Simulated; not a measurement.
# How Sb (Antimony, Pm-3m) expands on warming, part 2 of 3

How much does Sb (Antimony) expand with temperature?

DFT LDA, scalar-relativistic, plane waves, PAW.

So far. Step 2 (Probe on a coarse mesh): The start is under -4.8 GPa at this level and looks like a metal on this mesh.

This is not the structure that Sb takes at ambient pressure and room temperature (space group No. 166); it is a model or a phase of other conditions.

**5. A second relaxation**

The relaxation is run once more from where the first one ended, as the script does after a large change of volume or of the gap, with mesh and occupations reviewed.

This step: DFT LDA, scalar-relativistic, plane waves, PAW.

The input, input.yaml:

```yaml
crystal:
  lattice:
    - [3.0417094212, 0.0, 0.0]
    - [0.0, 3.0417094212, 0.0]
    - [0.0, 0.0, 3.0417094212]
  atoms:
    - { symbol: Sb, position: [0.0, 0.0, 0.0] }
kpoints:
  mp_grid: { grid: [14, 14, 14] }
hamiltonian:
  xc: lda
scf:
  occupations: { method: gaussian, width: 0.1 }
output:
  forces: true
  stress: true
  eigenvalues: true
  write_density: true
  write_potential: true
  elf: true
  volumetric_format: npy
relax:
  adjacent_minimum: "off"
  f_tol: 0.005
  max_steps: 80
  cell: { stress_tol: 0.05 }
```

Started as:

```console
$ dft run input.yaml --threads 4 --pin off --max-ram 8192MiB --backend cpu --events-out ev --progress --plain --runs-dir out
```

Numbers of over 12 decimals in the logs are rounded to 6 here.

The program printed:

```text
[...]
Crystal: 1 atoms, lattice volume = 28.142 Å³
Basis set: ecut = 420 eV, 515 PW (Γ)
Bands: 12, of which v1, the nominal top of the filled ones, is band 8 counted from 1 (7 counted from 0)
Symmetry: 48 space group operations
[...]
k-points: 120 of 2744
[...]
SCF iter   1: F=—  HF=-6335.800465 eV  |F-HF|=—  |Δ(HF+E_count)|=         —  Δρ=6.31e-3  dr2=4.32e-3  ethr=1.77e-3  ⟨swp⟩=5.1  Hψ=8522  notcnv=0
[...]
SCF iter   6: F=-6335.797369 eV  HF=-6335.797369 eV  |F-HF|=5.28e-8  |Δ(HF+E_count)|=   6.58e-7  Δρ=1.90e-5  dr2=4.69e-8  ethr=6.67e-10  ⟨swp⟩=8.2  Hψ=9191  notcnv=0
SCF 1 converged in 6 iterations: F = -6335.797369 eV  dr2 = 4.69e-8
[...]
relax step   1: F+E_penalty+E_count = -6335.79736926 eV  Δ(F+E_penalty+E_count) = +0.000e0 eV  max|allowed force component| = 0.000e0 eV/Å  Δτ_max = 0.0000 Å  P = -0.031 GPa  Ω = 28.142 Å³  (6 SCF iters, dr2 threshold 1.00e-7 eV, accepted)
[...]
SCF iter   4: F=-6335.797369 eV  HF=-6335.797369 eV  |F-HF|=5.46e-12  |Δ(HF+E_count)|=  7.09e-11  Δρ=8.60e-8  dr2=9.76e-13  ethr=1.00e-12  ⟨swp⟩=5.0  Hψ=6785  notcnv=0
SCF 2 converged in 4 iterations: F = -6335.797369 eV  dr2 = 9.76e-13
relax step   2: F+E_penalty+E_count = -6335.79736928 eV  Δ(F+E_penalty+E_count) = -2.239e-8 eV  max|allowed force component| = 0.000e0 eV/Å  Δτ_max = 0.0000 Å  P = -0.031 GPa  Ω = 28.142 Å³  stress off target by 3.13e-2 GPa  SCF on the basis re-selected at this cell (its energy is not comparable with the rows above)  (4 SCF iters)
basis re-selected at this cell: Δ(F+E_penalty+E_count) = -2.239e-8 eV, ΔP = -0.000 GPa vs the last step (what re-selecting the basis moved, of the pressure what is left beyond the Pulay correction that the steps carried, after the strain that the cell walked since its last selection, with what the two solves' SCF thresholds leave and, on support functions, any second-order correction that the steps lacked; it is no measure of the basis error at this ecutwfc). This SCF's stress stands 3.13e-2 GPa from its target on what of the cell is left free (relax.cell.stress_tol is 5.00e-2 GPa) and its largest allowed force component is 0.00e0 eV/Å (relax.f_tol is 5.00e-3 eV/Å): [rest of the remark cut]
SCF converged after 4 iterations
Free energy (F): -6335.797369 eV
[...]
Internal energy: -6335.793646 eV  (E = F + TS)
E sigma→0 (E₀):  -6335.795508 eV
Entropy (-TS):   -0.003723 eV (-3.723 meV/atom)
Fermi energy:    10.498565 eV
[...]
--- Stress (GPa, compression-positive) ---
       -0.031283      -0.000000       0.000000
       -0.000000      -0.031283       0.000000
        0.000000       0.000000      -0.031283
  P = ⅓ Tr σ = -0.0313 GPa (-0.313 kbar)
--- Band table (eV; the first three rows and the last of 120) ---
  k-point 0: bands = [... 4 lower, -18.3759, -2.3250, 13.9357, 13.9357, 13.9357, 17.8837, 17.8837, 19.0898]
  k-point 1: bands = [... 4 lower, -18.3757, -2.2467, 12.9449, 14.0140, 14.0140, 17.9475, 18.4667, 19.6910]
  k-point 2: bands = [... 4 lower, -18.3751, -2.0134, 11.1510, 14.2432, 14.2432, 18.1389, 18.8639, 21.6613]
  k-point 119: bands = [... 4 lower, -18.2901, 6.1899, 8.8391, 8.8391, 8.8391, 15.4567, 15.4567, 15.4567]
--- Relaxed structure (1 steps of the walk, 1 accepted, 1 SCFs on fresh bases) ---
[...]
cell:  # Å, volume = 28.1419 Å³
    - [3.0417094212, 0.0, 0.0]
    - [0.0, 3.0417094212, 0.0]
    - [0.0, 0.0, 3.0417094212]
  atoms:
    - { symbol: Sb, position: [0.0, 0.0, 0.0] }
```

Elapsed: 2.4 s, on 4 threads of Arm Neoverse V1, shared host; peak memory 0.33 GiB.

Little changed from the start: no atom moved by 0.005 Å and no cell edge by 0.1 %.

This step gave:

```yaml
pressure: -0.03128 GPa
volume_per_atom: 28.14 Å³
```

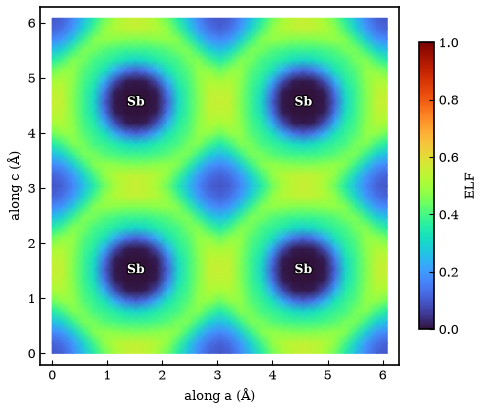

ELF in the ac plane at fractional y = 0.000, with atoms of Sb within 0.2 Å of it. It is the smooth field of the valence electrons, not physical close to the nuclei. The map starts off the cell's origin, so that atoms lie inside it.

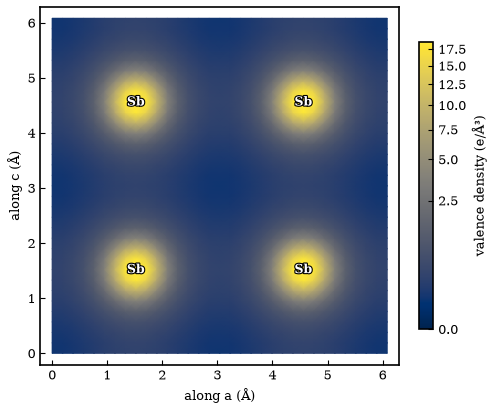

Valence density in the ac plane at fractional y = 0.000, with atoms of Sb within 0.2 Å of it. It is the smooth field of the valence electrons, not physical close to the nuclei. The map starts off the cell's origin, so that atoms lie inside it. The colour scale is stretched toward low values.

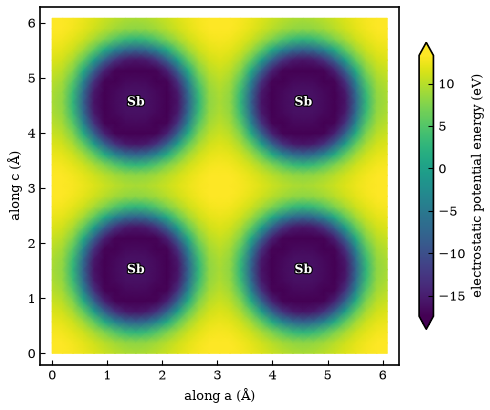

Electrostatic potential energy in the ac plane at fractional y = 0.000, with atoms of Sb within 0.2 Å of it. With pseudopotentials it is smooth inside the atoms' cores, unlike the true potential. The map starts off the cell's origin, so that atoms lie inside it.

**6. Tight relaxation**

The thresholds are tightened for a last relaxation ahead of the phonons, and where mesh or smearing change with them the cell follows.

input.yaml, the sections that differ from step 5:

```yaml
kpoints:
  mp_grid: { grid: [16, 16, 16] }
scf:
  occupations: { method: methfessel_paxton, width: 0.15 }
output:
  forces: true
  stress: true
  eigenvalues: true
relax:
  adjacent_minimum: "off"
  f_tol: 0.001
  max_steps: 60
  cell: { stress_tol: 0.01 }
# crystal, hamiltonian: as in step 5
```

The program printed:

```text
[...]
Crystal: 1 atoms, lattice volume = 28.142 Å³
Basis set: ecut = 420 eV, 515 PW (Γ)
Bands: 12, of which v1, the nominal top of the filled ones, is band 8 counted from 1 (7 counted from 0)
Symmetry: 48 space group operations
[...]
k-points: 165 of 4096
[...]
k-point 2: bands = [... 4 lower, -18.3361, -2.0638, 11.6620, 14.2263, 14.2263, 18.1299, 18.8401, 21.1651]
  k-point 164: bands = [... 4 lower, -18.2502, 6.2522, 8.8784, 8.8784, 8.8784, 15.4998, 15.4998, 15.4998]
--- Relaxed structure (3 steps of the walk, 3 accepted, 1 SCFs on fresh bases) ---
[...]
cell:  # Å, volume = 28.0601 Å³
    - [3.038758, 0, 0]
    - [0, 3.038758, 0.0]
    - [0, 0.0, 3.038758]
  atoms:
    - { symbol: Sb, position: [0.0, 0.0, 0.0] }
[key lines of the parts left out:]
SCF converged after 6 iterations
Free energy (F): -6335.794730 eV
Fermi energy:    10.582371 eV
P = ⅓ Tr σ = -0.0006 GPa (-0.006 kbar)
```

The job ended after 4.1 s (4 threads; peak memory 0.36 GiB).

Little changed from the start: no atom moved by 0.005 Å and no cell edge by 0.1 %.

Numbers from this step:

```yaml
pressure: -5.95e-4 GPa
volume_per_atom: 28.06 Å³
```

The residual pressure is -5.9e-4 GPa, small enough for phonons.

**7. An input with a fault**

This input was changed on purpose, to see how the program answers.

The input, input.yaml:

```yaml
crystal:
  lattice:
    - [3.0387584953, 0.0, 0.0]
    - [0.0, 3.0387584953, 0.0]
    - [0.0, 0.0, 3.0387584953]
  atoms:
    - { symbol: Sb, position: [0.0, 0.0, 0.0] }
kpoints:
  mp_grid: { grid: [16, 16, 16] }
hamiltonian:
  xc: lda
scf:
  occupations: { method: methfessel_paxton, width: 0.15 }
  max_iter: 50
output:
  eigenvalues: true
phonons:
  method: dfpt
  thermal_expansion: {}
```

The program printed:

```text
Error: invalid value for `phonons.thermal_expansion`: set with method: dfpt but no qmesh, whose force constants give each cell's vibrations; set qmesh ([6, 6, 6], say) or remove thermal_expansion
```

Run time: 0.01 s. Hardware: 4 threads; peak memory 0.05 GiB.

The program refused the input before any cycle.

The program's message: “Error: invalid value for `phonons.thermal_expansion`: set with method: dfpt but no qmesh, whose force constants give each cell's vibrations; set qmesh ([6, 6, 6], say) or remove thermal_expansion”

The fault put into the input: thermal expansion with neither a supercell nor a q mesh.

**8. The quasi-harmonic study**

Thermal expansion follows from how the free energy of the vibrations (and of the electrons in a metal) changes with strain, so the program makes strained cells, their phonons and a fit in one run.

input.yaml, the sections that differ from step 7:

```yaml
scf:
  occupations: { method: methfessel_paxton, width: 0.15 }
phonons:
  method: dfpt
  qmesh: [2, 2, 2]
  temperatures: { t_max: 800.0, t_step: 50 }
  thermal_expansion: {}
# crystal, kpoints, hamiltonian, output: as in step 7
```

The program printed:

```text
The last accepted step is kept in <dir> (removed where the run ends without a failure and the disk answers)
Engine: dft, aarch64-unknown-linux-gnu
Pseudopotentials: kind: paw
Pseudopotential: Sb, paw, valence charge 15, recommended cutoff 420 eV (normal), Sb.paw
Functional definition: SPW92
  exchange = slater_x
  correlation = pw_c
Crystal: 1 atoms, lattice volume = 28.060 Å³
Basis set: ecut = 487.2 eV, 691 PW (Γ), exchange–correlation on 48×48×48 points (8 copies of the dense FFT grid, shifted against one another)
Bands: 12, of which v1, the nominal top of the filled ones, is band 8 counted from 1 (7 counted from 0)
Symmetry: 48 space group operations
Space group: Pm-3m (ITA 221), of the structure as read, at distance tolerance 3.0e-5 Å
k-points: 165 of 4096
Non-local potential: Sb, projectors of the file, l = 0: 2, l = 1: 2, l = 2: 2, l = 3: 2
PAW form: soft (Blöchl's): semilocal exchange-correlation on the pseudo side does not see the compensation charge
PAW frozen core: Sb, regenerated for the run's functional, and the local potential with it (the file was generated under x = pbe(κ = 0.804, μ = 0.219515), c = pbe(β = 0.066725))
PAW one-centre angular grid: Sb, 590 points (default); XC on 64 Gauss nodes
Initial density: superposition of atomic densities (neutral atoms: chi_scale 0, normalization atom), corrected by the library's trained network
Initial wavefunctions: pseudopotential atomic-orbital guess
Functional: x = slater, c = lda
SCF iter   1: F=—  HF=-6335.798989 eV  |F-HF|=—  |Δ(HF+E_count)|=         —  Δρ=6.32e-3  dr2=4.25e-3  ethr=1.77e-3  ⟨swp⟩=5.1  Hψ=11563  notcnv=0
preconditioner: auto → none  [metal: Δε(μ)=0.102 eV  Ē_g=12.591 eV  σ=0.150 eV  W_gap=0.46  n_scr=6 (ndim 8)  ℏωp=15.7 eV  f_vac=0.000  D(μ)=0.21/eV (n_scr^D=0)  sad-step TF]
SCF iter   2: F=—  HF=-6335.796496 eV  |F-HF|=—  |Δ(HF+E_count)|=   2.49e-3  S|Δr|=    0.00e0  Δρ=3.55e-3  dr2=1.41e-3  ethr=2.83e-5  ⟨swp⟩=1.8  Hψ=3546  notcnv=0
SCF iter   3: F=—  HF=-6335.795888 eV  |F-HF|=—  |Δ(HF+E_count)|=   6.08e-4  S|Δr|=    0.00e0  Δρ=3.58e-4  dr2=1.78e-5  ethr=9.43e-6  ⟨swp⟩=2.0  Hψ=2738  notcnv=0
SCF iter   4: F=—  HF=-6335.795884 eV  |F-HF|=—  |Δ(HF+E_count)|=   4.17e-6  S|Δr|=    0.00e0  Δρ=2.12e-4  dr2=6.90e-6  ethr=1.19e-7  ⟨swp⟩=2.0  Hψ=3154  notcnv=0
SCF iter   5: F=—  HF=-6335.795879 eV  |F-HF|=—  |Δ(HF+E_count)|=   4.83e-6  S|Δr|=    0.00e0  Δρ=5.75e-5  dr2=4.86e-7  ethr=4.60e-8  ⟨swp⟩=2.1  Hψ=2808  notcnv=0
SCF iter   6: F=—  HF=-6335.795878 eV  |F-HF|=—  |Δ(HF+E_count)|=   3.29e-7  S|Δr|=    0.00e0  Δρ=1.31e-5  dr2=2.09e-8  ethr=3.24e-9  ⟨swp⟩=2.1  Hψ=3142  notcnv=0
[...]
Fermi energy:    10.582411 eV
--- Per-component energies (eV) ---
  E_band       = -157.972475
  E_kinetic    = 208.924083
  E_local      = -1528.310241  (includes V_loc(G=0)·N_el)
  E_nonlocal   = 366.458041
  E_hartree    = 694.065438
  E_xc         = -138.327142
  E_vxc        = -97.924894  (∫ρ·V_xc dr)
  E_paw        = -4426.604779  (= ΣΔE_a)
  E_vpaw       = -495.250297  (= ΣTr[D̂ρ^β])
  E_aug_tail   = -0.000001  (compensation charges beyond the density's cutoff)
  E_ewald      = -1512.561384
  E_core_change = 0.558824  (= ΣΔE_core)
  E_smearing   = 0.001282  (= −TS)
  E_closure    = -0.000000  (closes the sum)
  Σ components = -6335.795878   (vs F -6335.795878, Δ=0.00e0)
--- Forces (eV/Å), atoms counted from 1 ---
  atom   1  Sb    -0.00000000     0.00000000     0.00000000
  max |Σ_I F_I| component: 1.97e-31 eV/Å
--- Stress (GPa, compression-positive) ---
       -0.001986      -0.000000       0.000000
        0.000000      -0.001986       0.000000
        0.000000       0.000000      -0.001986
  P = ⅓ Tr σ = -0.0020 GPa (-0.020 kbar)
--- Band table (eV; the first three rows and the last of 165) ---
  k-point 0: bands = [... 4 lower, -18.3378, -2.3030, 13.9879, 13.9879, 13.9879, 17.9339, 17.9339, 19.1552]
  k-point 1: bands = [... 4 lower, -18.3376, -2.2429, 13.1925, 14.0482, 14.0482, 17.9828, 18.4400, 19.5927]
  k-point 2: bands = [... 4 lower, -18.3371, -2.0633, 11.6618, 14.2258, 14.2258, 18.1295, 18.8398, 21.1648]
  k-point 164: bands = [... 4 lower, -18.2513, 6.2529, 8.8784, 8.8784, 8.8784, 15.4996, 15.4996, 15.4996]
── thermal expansion: 3 new cells, 3 in all ──
thermal expansion: relaxation of cell 2
thermal expansion: relaxation of cell 3
── thermal expansion: 2 new cells, 5 in all ──
thermal expansion: relaxation of cell 4
thermal expansion: lower-state search of cell 4
thermal expansion: electrons of cell 4
thermal expansion: phonons of cell 4
WARN: thermal expansion, phonons of cell 4: eigensolver did not converge (k=4): 1 band(s) unlocked after 20 sweeps at ethr=1.00e-12 eV (lowest unlocked band 11, counted from 0; max residual 1.91e-6 eV among the unlocked bands, 1.91e-6 eV over every band)
WARN: thermal expansion: eigensolver_not_converged in the phonons of 1 cell: 4
WARN: thermal expansion: vibrations_at_or_below_zero in the phonons of 1 cell: 4
this run last wrote the structure of step 1 to <dir>
--- Relaxed structure (1 steps of the walk, 1 accepted, 0 SCFs on fresh bases) ---
  F+E_penalty+E_count = -6335.79587844 eV   max|allowed force component| = 0.000e0 eV/Å
  atoms:
    - { symbol: Sb, position: [0.0, 0.0, 0.0] }
--- Thermal expansion: 5 cells in 2 rounds, 0 GPa ---
  no lower state was reached at cell 4; its state was not examined: fill_not_monotonic
  not told: vibrations stand at or below zero in cell 4 (0.375 modes a cell, the lowest at -100.9 cm⁻¹): the crystal is at no minimum there, or its k-points are too few: type the crystal that it becomes, another pressure, or a denser kpoints.mp_grid, in a new run
  eigensolver_not_converged in the phonons of 1 cell: 4
  vibrations_at_or_below_zero in the phonons of 1 cell: 4
Error: vibrations stand at or below zero in cell 4 (0.375 modes a cell, the lowest at -100.9 cm⁻¹): the crystal is at no minimum there, or its k-points are too few: type the crystal that it becomes, another pressure, or a denser kpoints.mp_grid, in a new run
[key lines of the parts left out:]
SCF converged after 8 iterations
Free energy (F): -6335.795878 eV
```

Run time: 47 s. Hardware: 4 threads; peak memory 0.98 GiB.

The run ended with an error.

The program's message: “vibrations stand at or below zero in cell 4 (0.375 modes a cell, the lowest at -100.9 cm⁻¹): the crystal is at no minimum there, or its k-points are too few: type the crystal that it becomes, another …”

(Part 2 of 3 ends here.)

[Logs are printed without paths, hosts, clocks, repeated set-up lines and the standing remarks that a program may print on its own settings, such as how far it seeks lower states.]

[Hosts, paths, dates, database ids (printed as entryN), source tags and the programs' standing remarks are cut or masked in the printed files.]

[A step with changed settings may run another functional than the one named; its input shows which.]
